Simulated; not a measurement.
Single-point calculation, with input and output: CH4ClOSi

The run: single-point calculation of CH4ClOSi, multiplicity 2. Method and program: MP2/def2-SVP, UHF.

The geometry was optimised with PBE0/def2-SVP.

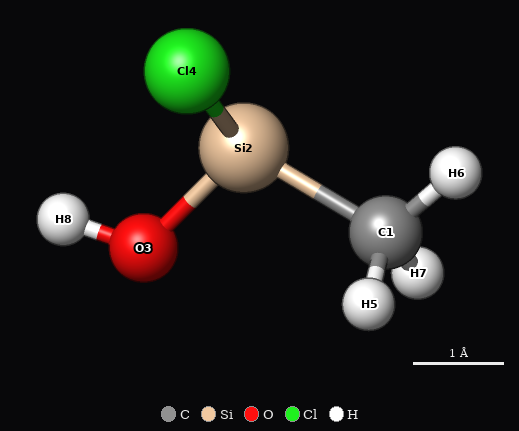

Figure 1. The input geometry (ball-and-stick view, seen at a tilt; atoms are numbered from 1 in the order of the input).

## Input
```yaml
crystal:
  periodic: [false, false, false]
  atoms:
    - {symbol: C, position_ang: [-1.135866, -0.179367, 0.521937]}
    - {symbol: Si, position_ang: [0.609559, 0.223964, -0.009615]}
    - {symbol: O, position_ang: [1.013274, -0.893863, -1.174711]}
    - {symbol: Cl, position_ang: [0.646461, 2.151382, -0.825495]}
    - {symbol: H, position_ang: [-1.796449, -0.148929, -0.359825]}
    - {symbol: H, position_ang: [-1.495499, 0.549203, 1.262407]}
    - {symbol: H, position_ang: [-1.177551, -1.187521, 0.960632]}
    - {symbol: H, position_ang: [1.871472, -0.791669, -1.598730]}
basis:
  gaussian:
    orbitals: def2-SVP
magnetization:
  spin_polarized: true
  initial_magnetization: 1
correlation:
  method: mp2
  frozen_orbitals: {C: 1, Cl: 5, H: 0, O: 1, Si: 5}
```

Run on 1 thread of Intel Xeon @ 2.50GHz (Skylake/Cascade Lake), 32 GiB of memory available, shared host.

Launched with:
```bash
dft run molecule.yaml --threads 1 --pin off --max-ram 3480MiB --events-out events.jsonl --progress --plain --runs-dir runs
```

## The program's output
```
Functional definition: HF
  name "HF"
  exchange = exact_x
  correlation = 0
809 factors; integrals over basis functions are off by at most 1.1e-3 eV
mean field evaluation 1: about -23486.5821 eV, gradient 2.6e1 eV
mean field evaluation 2: about -23486.5838 eV, gradient 2.6e1 eV
mean field evaluation 4: about -23489.7895 eV, gradient 2.7e0 eV
mean field evaluation 8: about -23489.8700 eV, gradient 1.4e-1 eV
mean field -23489.87045558 eV, -863.2368172366 hartree, gradient 2.2e-6 eV, S^2 0.753465; 0 other end points of the search recorded, 0 dependent functions left out
12 core orbitals not correlated: weight in the atoms' cores, before any rotation towards them, 1.000 or more for the frozen orbitals, at most 0.000 for the correlated occupied ones
reference -23489.87045558 eV, -863.2368172366 hartree; 13, 12 occupied and 59, 60 virtual orbitals, 809 factors
second order -14.71031241 eV of doubles, -0.00000000 eV of singles
Total energy: -23504.58076799 eV, -863.7774112465 hartree
```

## Results in brief

| quantity | value |
| --- | --- |
| outcome | converged |
| total energy | −863.777411 hartree |
| SCF energy | −863.236817 hartree |
| MP2 energy | −863.777411 hartree |
| correlation energy | −0.540594 hartree |
| basis functions | 84 |
| ⟨S²⟩ | 0.753 |
| SCF solution under orbital rotations | stable |
| wall time | 1.7 s |
| peak memory | 0.18 GiB |
